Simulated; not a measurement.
# H on Ni(100): change of the work function

Aim: the work function of Ni(100) at several coverages of H (hollow site), and the dipole that each adsorbate carries.

Program: an electronic-structure code. Level of theory: plane-wave DFT, PBE, built-in PAW. Results are calculated unless marked as measured.

### Step 1. Set-up

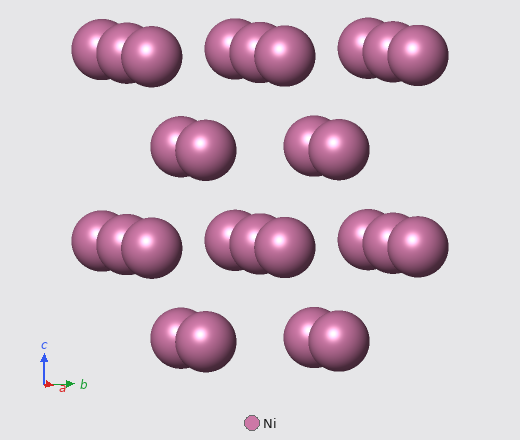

Start, viewed from the side, with the c axis up; nickel pink. 2×2×1 cells are drawn. Some periodic images of atoms are drawn too.

The cell holds 4 atoms: 4 Ni. Cell: a = 2.489 Å, b = 2.489 Å, c = 23.280 Å, α = 90.0°, β = 90.0°, γ = 90.0°. Vacuum lies along c.

### Step 2. The clean slab

The bare slab comes first, as the zero from which every change is counted. The two lowest layers are held at bulk places and the upper ones relax. The dipole correction removes the false field that a one-sided slab makes across the periodic vacuum, so each face gets a flat vacuum level of its own.

Input file input.yaml:

```yaml
crystal:
  lattice:
    - [2.4890158698, 0.0, 0.0]
    - [0.0, 2.4890158698, 0.0]
    - [0.0, 0.0, 23.28]
  atoms:
    - { symbol: Ni, position: [0.5, 0.5, 0.3865979381], spin: 0.7 }
    - { symbol: Ni, position: [0.0, 0.0, 0.4621993127], spin: 0.7 }
    - { symbol: Ni, position: [0.5, 0.5, 0.5378006873], spin: 0.7 }
    - { symbol: Ni, position: [0.0, 0.0, 0.6134020619], spin: 0.7 }
magnetization:
  spin_polarized: true
kpoints:
  mp_grid: { grid: [12, 12, 1] }
hamiltonian:
  xc: pbe
scf:
  occupations: { method: fermi_dirac, width: 0.1 }
  convergence: { dr2_threshold: 1.0e-08 }
efield:
  axis: 3
  dipole_correction: true
  ramp_position: 0.97
  ramp_width: 0.06
relax:
  f_tol: 0.02
  max_steps: 60
  constraints: [{ sites: [0, 1] }]
output:
  write_potential: true
  write_density: true
  volumetric_format: npy
```

On the command line:

```
> dft run input.yaml --threads 4 --pin off --max-ram 16384MiB --backend cpu --events-out ev --progress --plain --runs-dir out
```

Numbers of over 12 decimals in the logs are rounded to 6 here.

The log of the run:

```text
Engine: dft, aarch64-unknown-linux-gnu
Pseudopotentials: kind: paw
Pseudopotential: Ni, paw, valence charge 18, recommended cutoff 420 eV (normal), Ni.paw
Functional definition: PBE
  parameter kappa = 0.804
  parameter beta = 0.066725
  exchange = pbe_x(kappa = kappa, mu = beta*pi^2/3)
  correlation = pbe_c(beta = beta)
Crystal: 4 atoms, lattice volume = 144.224 Å³
Basis set: ecut = 420 eV, 2797 PW (Γ), exchange–correlation on 36×36×320 points (8 copies of the dense FFT grid, shifted against one another)
Bands: 45, of which v1, the nominal top of the filled ones, is band 36 counted from 1 (35 counted from 0)
Symmetry: 8 space group operations
k-points: 28 of 144
Non-local potential: Ni, projectors of the file, l = 0: 3, l = 1: 2, l = 2: 3, l = 3: 1
PAW form: soft (Blöchl's): semilocal exchange-correlation on the pseudo side does not see the compensation charge
PAW one-centre angular grid: Ni, 590 points (default); XC on 64 Gauss nodes
Initial density: superposition of atomic densities (neutral atoms: chi_scale 0, normalization atom)
Starting moments: Σ|m| = 2.8 μB on 4 of 4 sites
Initial wavefunctions: pseudopotential atomic-orbital guess
Functional: x = pbe(κ = 0.804, μ = 0.219515), c = pbe(β = 0.066725)
SCF iter   1: F=—  HF=-23353.273584 eV  |F-HF|=—  |Δ(HF+E_count)|=         —  Δρ=2.27e-2 (↑1.48e-2 ↓2.27e-2)  dr2=3.71e0  dr2_m=2.44e-1  M=2.982 μB ∫|m|=3.119 μB  β_m=1.00  ethr=3.10e-3  p=-0.000 e·Å  D=-6.64e-14 V/Å  ΔV_dip=0.00 eV  dr2_dipole=1.59e-8  V_vac-E_F(+/−)=7.12/7.12 eV  ⟨swp⟩=12.1  Hψ=13190  notcnv=0  defer=20
Mixer restart at iter 1: flushing history
efield: sawtooth ramp at fractional position 0.9700 (set: `efield.ramp_position`, or a place that a band, a saddle search or an elastic batch's reference lends), width 0.0600; the density the first Hamiltonian is built on has a dipole p = -0.000 e·Å; the dipole correction subtracts the counter field D = -6.64e-14 V/Å, which shifts the + side's vacuum level by +0.00 eV against the − side's; the planar-averaged density in the ramp window peaks in size at 2.1e-5 e/Å³
preconditioner: auto → LDOS  [metal: Δε(μ)=0.011 eV  Ē_g=6.947 eV  σ=0.100 eV  W_gap=0.03  n_scr=18 (ndim 8)  ℏωp=19.6 eV  f_vac=0.627  D(μ)=8.52/eV (n_scr^D=84)]
spin=Collinear: LDOS preconditioning applied to the charge; magnetization (m = ρ↑ − ρ↓) channel mixes plain (no charge-response kernel on spin).
SCF iter   2: F=—  HF=-23353.965802 eV  |F-HF|=—  |Δ(HF+E_count)|=   6.92e-1  Δρ=1.21e-2 (↑1.21e-2 ↓9.33e-3)  dr2=7.32e-1  dr2_m=5.55e-3  M=2.942 μB ∫|m|=3.205 μB  β_m=0.33  ethr=3.10e-3  p=-0.000 e·Å  D=-5.03e-4 V/Å  ΔV_dip=0.01 eV  dr2_dipole=3.44e-4  V_vac-E_F(+/−)=6.25/6.24 eV  ⟨swp⟩=2.6  Hψ=4391  notcnv=0  defer=71
density mixer auto → msr1: a metal under ldos (density of states about μ 3.98 of a free-electron gas's, 18 screened modes)
SCF iter   3: F=—  HF=-23355.551918 eV  |F-HF|=—  |Δ(HF+E_count)|=    1.59e0  Δρ=4.88e-3 (↑4.88e-3 ↓4.71e-3)  dr2=1.34e-1  dr2_m=2.77e-3  M=2.939 μB ∫|m|=3.247 μB  β_m=0.46  ethr=1.02e-3  p=0.000 e·Å  D=3.79e-5 V/Å  ΔV_dip=-0.00 eV  dr2_dipole=3.40e-4  V_vac-E_F(+/−)=5.73/5.73 eV  ⟨swp⟩=3.0  Hψ=4152  notcnv=0  defer=71
SCF iter   4: F=—  HF=-23356.854318 eV  |F-HF|=—  |Δ(HF+E_count)|=         —  Δρ=5.23e-3 (↑4.55e-3 ↓5.23e-3)  dr2=8.94e-2  dr2_m=2.31e-3  M=2.908 μB ∫|m|=3.268 μB  β_m=0.46  ethr=1.86e-4  p=0.000 e·Å  D=3.25e-4 V/Å  ΔV_dip=-0.01 eV  dr2_dipole=2.72e-4  V_vac-E_F(+/−)=5.25/5.26 eV  ⟨swp⟩=3.1  Hψ=4802  notcnv=0  defer=73
SCF iter   5: F=—  HF=-23357.159715 eV  |F-HF|=—  |Δ(HF+E_count)|=   3.05e-1  Δρ=4.07e-3 (↑1.37e-3 ↓4.07e-3)  dr2=2.79e-2  dr2_m=4.11e-3  M=2.834 μB ∫|m|=3.203 μB  β_m=0.73  ethr=1.24e-4  p=0.000 e·Å  D=4.54e-4 V/Å  ΔV_dip=-0.01 eV  dr2_dipole=8.32e-6  V_vac-E_F(+/−)=5.09/5.10 eV  ⟨swp⟩=2.2  Hψ=4058  notcnv=0  defer=82
SCF iter   6: F=—  HF=-23357.242206 eV  |F-HF|=—  |Δ(HF+E_count)|=   8.25e-2  Δρ=3.24e-3 (↑1.11e-3 ↓3.24e-3)  dr2=1.63e-2  dr2_m=1.92e-3  M=2.757 μB ∫|m|=3.129 μB  β_m=0.87  ethr=3.88e-5  p=0.000 e·Å  D=5.28e-6 V/Å  ΔV_dip=-0.00 eV  dr2_dipole=5.76e-6  V_vac-E_F(+/−)=4.96/4.96 eV  ⟨swp⟩=2.1  Hψ=4145  notcnv=0  defer=90
SCF iter   7: F=—  HF=-23357.242451 eV  |F-HF|=—  |Δ(HF+E_count)|=   2.45e-4  Δρ=1.82e-3 (↑1.56e-3 ↓1.82e-3)  dr2=9.87e-3  dr2_m=8.37e-5  M=2.755 μB ∫|m|=3.127 μB  β_m=0.66  ethr=2.26e-5  p=0.000 e·Å  D=3.27e-4 V/Å  ΔV_dip=-0.01 eV  dr2_dipole=7.54e-5  V_vac-E_F(+/−)=4.88/4.89 eV  ⟨swp⟩=2.4  Hψ=4725  notcnv=0  defer=98
SCF iter   8: F=—  HF=-23357.240247 eV  |F-HF|=—  |Δ(HF+E_count)|=   2.20e-3  Δρ=2.55e-4 (↑1.49e-4 ↓2.55e-4)  dr2=1.70e-4  dr2_m=2.56e-5  M=2.755 μB ∫|m|=3.126 μB  β_m=0.74  ethr=1.37e-5  p=-0.000 e·Å  D=-1.23e-5 V/Å  ΔV_dip=0.00 eV  dr2_dipole=2.02e-6  V_vac-E_F(+/−)=4.91/4.91 eV  ⟨swp⟩=2.0  Hψ=3863  notcnv=0  defer=95
SCF iter   9: F=—  HF=-23357.240285 eV  |F-HF|=—  |Δ(HF+E_count)|=   3.76e-5  Δρ=2.28e-4 (↑1.75e-4 ↓2.28e-4)  dr2=8.95e-5  dr2_m=2.42e-5  M=2.752 μB ∫|m|=3.123 μB  β_m=0.72  ethr=2.35e-7  p=0.000 e·Å  D=1.30e-4 V/Å  ΔV_dip=-0.00 eV  dr2_dipole=5.69e-6  V_vac-E_F(+/−)=4.89/4.89 eV  ⟨swp⟩=3.1  Hψ=5271  notcnv=0  defer=95
SCF iter  10: F=—  HF=-23357.240274 eV  |F-HF|=—  |Δ(HF+E_count)|=   1.09e-5  Δρ=1.36e-4 (↑1.03e-4 ↓1.36e-4)  dr2=4.25e-5  dr2_m=4.06e-6  M=2.751 μB ∫|m|=3.123 μB  β_m=0.67  ethr=1.24e-7  p=-0.000 e·Å  D=-5.54e-5 V/Å  ΔV_dip=0.00 eV  dr2_dipole=1.87e-7  V_vac-E_F(+/−)=4.88/4.88 eV  ⟨swp⟩=2.4  Hψ=4528  notcnv=0  defer=95
SCF iter  11: F=—  HF=-23357.240265 eV  |F-HF|=—  |Δ(HF+E_count)|=   9.06e-6  Δρ=4.36e-5 (↑3.22e-5 ↓4.36e-5)  dr2=6.02e-6  dr2_m=2.16e-7  M=2.751 μB ∫|m|=3.123 μB  β_m=0.74  ethr=5.90e-8  p=-0.000 e·Å  D=-1.22e-5 V/Å  ΔV_dip=0.00 eV  dr2_dipole=2.13e-7  V_vac-E_F(+/−)=4.88/4.88 eV  ⟨swp⟩=2.1  Hψ=3389  notcnv=0  defer=95
SCF iter  12: F=—  HF=-23357.240265 eV  |F-HF|=—  |Δ(HF+E_count)|=   8.11e-7  Δρ=7.83e-6 (↑5.13e-6 ↓7.83e-6)  dr2=2.13e-7  dr2_m=3.28e-8  M=2.751 μB ∫|m|=3.123 μB  β_m=0.71  ethr=8.36e-9  p=-0.000 e·Å  D=-6.07e-7 V/Å  ΔV_dip=0.00 eV  dr2_dipole=4.93e-9  V_vac-E_F(+/−)=4.88/4.88 eV  ⟨swp⟩=2.5  Hψ=4576  notcnv=0  defer=95
SCF iter  13: F=—  HF=-23357.240266 eV  |F-HF|=—  |Δ(HF+E_count)|=   2.53e-7  Δρ=4.72e-6 (↑3.25e-6 ↓4.72e-6)  dr2=1.06e-8  dr2_m=1.72e-8  M=2.751 μB ∫|m|=3.123 μB  β_m=0.85  ethr=2.96e-10  p=-0.000 e·Å  D=-1.92e-7 V/Å  ΔV_dip=0.00 eV  dr2_dipole=6.69e-11  V_vac-E_F(+/−)=4.88/4.88 eV  ⟨swp⟩=2.6  Hψ=4081  notcnv=0  defer=95
[...]
spin=Collinear: LDOS preconditioning applied to the charge; magnetization (m = ρ↑ − ρ↓) channel mixes plain (no charge-response kernel on spin).
SCF iter   2: F=—  HF=-23357.251606 eV  |F-HF|=—  |Δ(HF+E_count)|=   2.08e-3  Δρ=4.93e-4 (↑4.93e-4 ↓4.31e-4)  dr2=2.42e-3  dr2_m=1.26e-5  M=2.753 μB ∫|m|=3.125 μB  β_m=0.33  ethr=1.74e-5  p=0.001 e·Å  D=8.92e-4 V/Å  ΔV_dip=-0.02 eV  dr2_dipole=6.01e-4  V_vac-E_F(+/−)=4.85/4.87 eV  ⟨swp⟩=2.0  Hψ=4020  notcnv=0  defer=97
density mixer auto → msr1: a metal under ldos (density of states about μ 3.61 of a free-electron gas's, 18 screened modes)
SCF iter   3: F=—  HF=-23357.251435 eV  |F-HF|=—  |Δ(HF+E_count)|=   1.70e-4  Δρ=4.88e-4 (↑4.88e-4 ↓2.49e-4)  dr2=7.45e-4  dr2_m=9.23e-5  M=2.753 μB ∫|m|=3.125 μB  β_m=0.45  ethr=3.36e-6  p=0.001 e·Å  D=1.05e-3 V/Å  ΔV_dip=-0.02 eV  dr2_dipole=1.32e-4  V_vac-E_F(+/−)=4.85/4.87 eV  ⟨swp⟩=1.7  Hψ=2899  notcnv=0  defer=97
SCF iter   4: F=—  HF=-23357.251505 eV  |F-HF|=—  |Δ(HF+E_count)|=   7.03e-5  Δρ=2.40e-4 (↑2.32e-4 ↓2.40e-4)  dr2=9.17e-5  dr2_m=6.34e-5  M=2.751 μB ∫|m|=3.123 μB  β_m=0.53  ethr=1.03e-6  p=0.000 e·Å  D=5.67e-4 V/Å  ΔV_dip=-0.01 eV  dr2_dipole=1.16e-5  V_vac-E_F(+/−)=4.86/4.88 eV  ⟨swp⟩=1.7  Hψ=3009  notcnv=0  defer=97
SCF iter   5: F=—  HF=-23357.251553 eV  |F-HF|=—  |Δ(HF+E_count)|=   4.73e-5  Δρ=1.13e-4 (↑1.13e-4 ↓1.13e-4)  dr2=1.01e-5  dr2_m=1.59e-5  M=2.750 μB ∫|m|=3.121 μB  β_m=0.77  ethr=1.27e-7  p=0.000 e·Å  D=2.75e-4 V/Å  ΔV_dip=-0.01 eV  dr2_dipole=3.83e-6  V_vac-E_F(+/−)=4.88/4.88 eV  ⟨swp⟩=2.0  Hψ=4028  notcnv=0  defer=97
SCF iter   6: F=—  HF=-23357.251569 eV  |F-HF|=—  |Δ(HF+E_count)|=   1.68e-5  Δρ=7.85e-5 (↑5.67e-5 ↓7.85e-5)  dr2=3.06e-5  dr2_m=6.48e-7  M=2.749 μB ∫|m|=3.121 μB  β_m=0.66  ethr=1.40e-8  p=0.000 e·Å  D=1.79e-5 V/Å  ΔV_dip=-0.00 eV  dr2_dipole=5.26e-6  V_vac-E_F(+/−)=4.88/4.88 eV  ⟨swp⟩=2.9  Hψ=5168  notcnv=0  defer=97
SCF iter   7: F=—  HF=-23357.251567 eV  |F-HF|=—  |Δ(HF+E_count)|=   2.72e-6  Δρ=2.43e-5 (↑2.43e-5 ↓2.06e-5)  dr2=3.46e-6  dr2_m=1.90e-7  M=2.749 μB ∫|m|=3.120 μB  β_m=0.58  ethr=1.40e-8  p=0.000 e·Å  D=3.63e-5 V/Å  ΔV_dip=-0.00 eV  dr2_dipole=8.58e-7  V_vac-E_F(+/−)=4.88/4.88 eV  ⟨swp⟩=2.1  Hψ=4407  notcnv=0  defer=97
SCF iter   8: F=—  HF=-23357.251567 eV  |F-HF|=—  |Δ(HF+E_count)|=   1.71e-7  Δρ=1.64e-5 (↑7.45e-6 ↓1.64e-5)  dr2=4.31e-7  dr2_m=7.83e-8  M=2.749 μB ∫|m|=3.120 μB  β_m=0.56  ethr=4.80e-9  p=0.000 e·Å  D=4.07e-5 V/Å  ΔV_dip=-0.00 eV  dr2_dipole=1.86e-8  V_vac-E_F(+/−)=4.88/4.88 eV  ⟨swp⟩=2.3  Hψ=3810  notcnv=0  defer=97
SCF iter   9: F=—  HF=-23357.251567 eV  |F-HF|=—  |Δ(HF+E_count)|=   2.09e-7  Δρ=6.24e-6 (↑6.24e-6 ↓6.00e-6)  dr2=8.28e-8  dr2_m=2.06e-8  M=2.748 μB ∫|m|=3.120 μB  β_m=0.54  ethr=5.99e-10  p=0.000 e·Å  D=3.78e-5 V/Å  ΔV_dip=-0.00 eV  dr2_dipole=2.72e-9  V_vac-E_F(+/−)=4.88/4.88 eV  ⟨swp⟩=2.8  Hψ=4699  notcnv=0  defer=97
SCF iter  10: F=—  HF=-23357.251567 eV  |F-HF|=—  |Δ(HF+E_count)|=   6.34e-9  Δρ=4.09e-6 (↑1.47e-6 ↓4.09e-6)  dr2=1.12e-8  dr2_m=8.04e-9  M=2.748 μB ∫|m|=3.120 μB  β_m=0.58  ethr=1.15e-10  p=0.000 e·Å  D=4.37e-5 V/Å  ΔV_dip=-0.00 eV  dr2_dipole=1.51e-10  V_vac-E_F(+/−)=4.88/4.88 eV  ⟨swp⟩=2.6  Hψ=4378  notcnv=0  defer=97
SCF iter  11: F=—  HF=-23357.251567 eV  |F-HF|=—  |Δ(HF+E_count)|=   2.99e-8  Δρ=1.39e-6 (↑1.36e-6 ↓1.39e-6)  dr2=4.68e-9  dr2_m=1.47e-9  M=2.748 μB ∫|m|=3.120 μB  β_m=0.55  ethr=1.56e-11  p=0.000 e·Å  D=4.29e-5 V/Å  ΔV_dip=-0.00 eV  dr2_dipole=9.23e-10  V_vac-E_F(+/−)=4.88/4.88 eV  ⟨swp⟩=2.4  Hψ=4299  notcnv=0  defer=97
SCF iter  12: F=-23357.251567 eV  HF=-23357.251567 eV  |F-HF|=5.46e-10  |Δ(HF+E_count)|=  4.22e-10  Δρ=7.51e-7 (↑2.52e-7 ↓7.51e-7)  dr2=3.17e-9  dr2_m=1.71e-10  M=2.748 μB ∫|m|=3.120 μB  ethr=6.50e-12  p=0.000 e·Å  D=4.46e-5 V/Å  ΔV_dip=-0.00 eV  dr2_dipole=5.60e-10  V_vac-E_F(+/−)=4.88/4.88 eV  ⟨swp⟩=6.8  Hψ=16903  notcnv=0
SCF 3 converged in 12 iterations: F = -23357.251567 eV  dr2 = 3.17e-9
  greatest PAW one-centre occupation: 1.001 electrons in one spin orbital (limit 2), on the Ni atom at site 3 (counted from 0), in its partial waves of l = 1
relax step   3: F+E_penalty+E_count = -23357.25156682 eV  Δ(F+E_penalty+E_count) = -4.782e-3 eV  max|allowed force component| = 1.641e-2 eV/Å  Δτ_max = 0.0268 Å  (12 SCF iters, accepted)
NSCF: frozen V_eff on 28 k-points
the band table was solved once a step of the walk had ended and its energy, with any forces and stress, was formed, with the checks that follow a solve (14613 applications of the Hamiltonian). They found nothing against the state; the energy, forces and stress were not computed again (output.eigenvalues in the input reference)
WARN: The output density's exchange-correlation potential varies sharply where the density is thin. Do not read a vacuum level from v_tot or v_xc, or from such a field of the output density. On a cell that repeats whose density bears no net charge and no dipole along the vacuum's axis use v_es (v_loc + v_h of the components); under efield.dipole_correction with no amplitude use v_es + v_field, which holds any externa [...]
SCF converged after 12 iterations
Magnetization: 2.7484 μB (37.3742 up, 34.6258 down)
Absolute magnetization: 3.1226 μB (∫|ρ↑−ρ↓|, with the PAW one-centre terms)
Spin contamination: 0.0390 ħ² per cell (⟨S²⟩ above its minimum at these occupations)
Per-site moments (μB) at R_I (Å): [(0.762882, 1.026719), (0.693008, 1.026719), (0.696430, 1.007501), (0.757957, 1.007501)]
Free energy (F): -23357.251567 eV
Harris-Foulkes:  -23357.251567 eV  (|F-HF|=5.46e-10)
Internal energy: -23357.011351 eV  (E = F + TS)
E sigma→0 (E₀):  -23357.131459 eV
Entropy (-TS):   -0.240216 eV (-60.054 meV/atom)
Fermi energy:    2.140071 eV
Dipole field:    D = 0.000007 V/Å  (p = 0.000006 e·Å, saw-weighted, corrected)
Work function:   Φ+ = 4.8828 eV   Φ− = 4.8830 eV
Levels:          The Fermi level and band energies are counted from a zero that moves with the ramp; work functions are not
--- Per-component energies (eV) ---
  E_band       = -2276.906321
  E_kinetic    = 1125.839521
  E_local      = -160320.726058  (includes V_loc(G=0)·N_el)
  E_nonlocal   = 2550.732742
  E_hartree    = 78456.156364
  E_xc         = -335.347096
  E_vxc        = -432.080370  (∫ρ·V_xc dr)
  E_paw        = -6525.524441  (= ΣΔE_a)
  E_vpaw       = -2112.983663  (= ΣTr[D̂ρ^β])
  E_aug_tail   = 0.002110  (compensation charges beyond the density's cutoff)
  E_efield     = 0.000000  (sawtooth field / dipole correction)
  E_vefield    = 0.000003  (∫n·V_field dr)
  E_ewald      = 61691.855507
  E_smearing   = -0.240216  (= −TS)
  E_closure    = 0.000000  (closes the sum)
  Σ components = -23357.251567   (vs F -23357.251567, Δ=0.00e0)
--- Forces (eV/Å), atoms counted from 1 ---
  atom   1  Ni    -0.00000000     0.00000000     0.33191270
  atom   2  Ni    -0.00000000     0.00000000    -0.32933477
  atom   3  Ni    -0.00000000     0.00000000    -0.01641471
  atom   4  Ni     0.00000000     0.00000000     0.01384867
  max |Σ_I F_I| component: 1.19e-5 eV/Å
--- Band table (eV; the first three rows and the last of 56) ---
  k-point 0 ↑: bands = [... 32 lower, 1.1728, 1.2119, 1.2119, 1.4613, 1.5649, 1.5845, 1.5845, 2.2601, ... 5 higher]
  k-point 1 ↑: bands = [... 32 lower, 0.9720, 1.0134, 1.3137, 1.3535, 1.3948, 1.5289, 1.6083, 2.6289, ... 5 higher]
  k-point 2 ↑: bands = [... 32 lower, 0.8601, 0.8667, 1.2735, 1.3092, 1.4367, 1.5181, 1.6057, 3.3597, ... 5 higher]
  k-point 27 ↓: bands = [... 32 lower, 2.4956, 2.5557, 2.7827, 2.8183, 5.6265, 5.6265, 8.0826, 8.0826, ... 5 higher]
--- Relaxed structure (3 steps of the walk, 3 accepted, 0 SCFs on fresh bases) ---
  F+E_penalty+E_count = -23357.25156682 eV   max|allowed force component| = 1.641e-2 eV/Å
  atoms:
    - { symbol: Ni, position: [0.5, 0.5, 0.386598] }
    - { symbol: Ni, position: [0.0, 0.0, 0.4621993127] }
    - { symbol: Ni, position: [0.5, 0.5, 0.538752] }
    - { symbol: Ni, position: [0, 0.0, 0.611496] }
```

It took 50 s on 4 threads of Arm Neoverse V1, shared host; peak memory 0.6 GiB.

The steps of the relaxation:

```
step  energy less that of the first step (eV)  largest force component (eV/Å)
   1                                   0.0000                          0.3940
   2                                  -0.0065                          0.2673
   3                                  -0.0113                          0.0164
```

The run keeps the 8 symmetry operations that it works with, so distortions that break them were not tested.

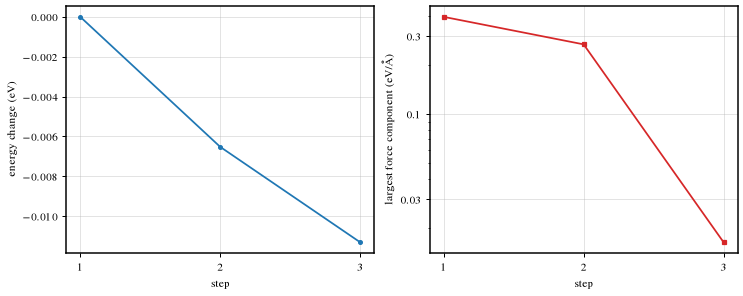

Energy and largest force along the relaxation.

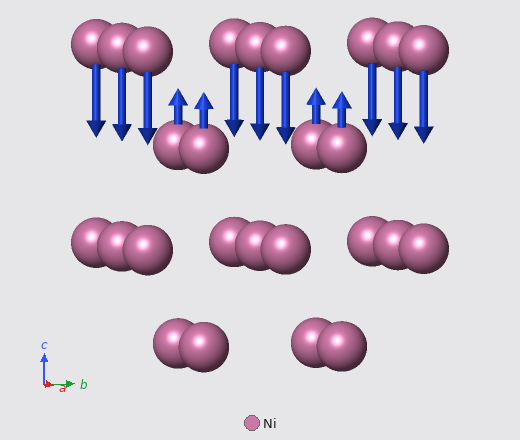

Displacements in the relaxation, exaggerated; the longest in the cell stands for 0.04 Å. 2×2×1 cells are drawn. Some periodic images of atoms are drawn too.

The atoms that moved most (Å):

```
atom     dx     dy      dz  length
 Ni4  0.000  0.000  -0.044   0.044
 Ni3  0.000  0.000   0.022   0.022
```

The relaxed structure:

```cif
data_structure
_symmetry_space_group_name_H-M 'P 1'
_symmetry_Int_Tables_number 1
_cell_length_a 2.4890
_cell_length_b 2.4890
_cell_length_c 23.2800
_cell_angle_alpha 90.000
_cell_angle_beta 90.000
_cell_angle_gamma 90.000
_cell_volume 144.22
loop_
_atom_site_label
_atom_site_type_symbol
_atom_site_fract_x
_atom_site_fract_y
_atom_site_fract_z
_atom_site_occupancy
Ni1 Ni 0.50000 0.50000 0.38660 1
Ni2 Ni 0.00000 0.00000 0.46220 1
Ni3 Ni 0.50000 0.50000 0.53875 1
Ni4 Ni 0.00000 0.00000 0.61150 1
```

Numbers from this step:

- energy at zero smearing: -23357.1315 eV
- total moment: 2.748 μB
- site moments: 0.7629, 0.6930, 0.6964, 0.7580 μB
- work function, upper face: 4.883 eV
- dipole along the normal: 5.64e-6 e·Å

Running mean over 1.76 Å of the planar mean; the ramp of the sawtooth is left out. Electron's electrostatic potential energy less the Fermi level against z:

```
z (Å)  electron's electrostatic potential energy less the Fermi level (eV)
    4                                                                 4.88
    6                                                                 4.84
    8                                                                -1.70
   10                                                                -10.3
   12                                                                -10.2
   14                                                                -10.5
   16                                                                 3.97
   18                                                                 4.88
   20                                                                 4.88
```

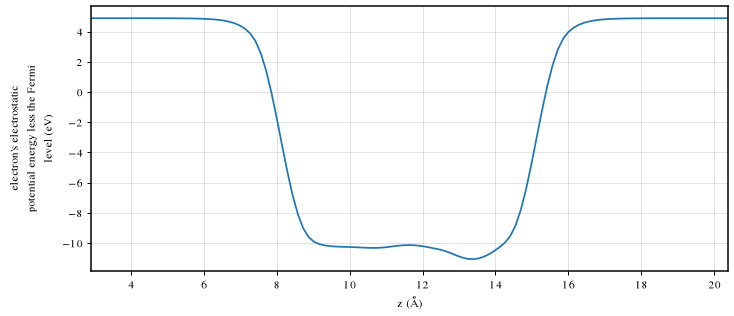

Electron's electrostatic potential energy less the Fermi level against z.

Site moment by atom:

```
atom  site moment (μB)
 Ni1             0.763
 Ni2             0.693
 Ni3             0.696
 Ni4             0.758
```

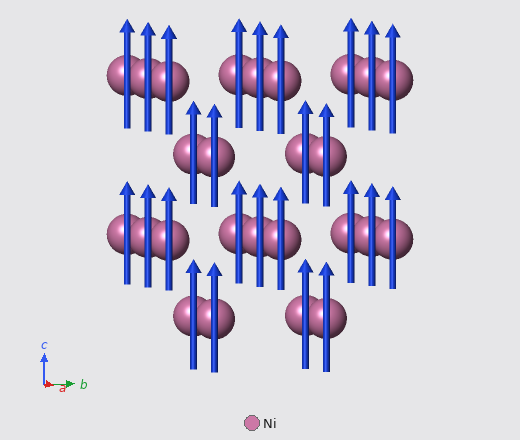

Site moment as arrows, the longest 0.763 μB. Up and down stand for the sign. Arrows give size and sign along the axis of quantisation, drawn up and down the page. 2×2×1 cells are drawn. Some periodic images of atoms are drawn too.

The relaxation took 3 steps and lowered the energy by 0.011 eV; the largest force on the free atoms ends at 0.016 eV/Å.

The work function of the upper face is 4.88 eV.

(Continued in part 2 of 4.)

[Logs are printed without paths, hosts, clocks, repeated set-up lines and the standing remarks that a program may print on its own settings, such as how far it seeks lower states.]

[Hosts, paths, dates, database ids (printed as entryN), source tags and the programs' standing remarks are cut or masked in the printed files.]

[Maps of the electrostatic potential energy from the program leave out the sawtooth potential of an applied field or a dipole correction, so their vacuum need not be flat; planar profiles and work functions include it.]
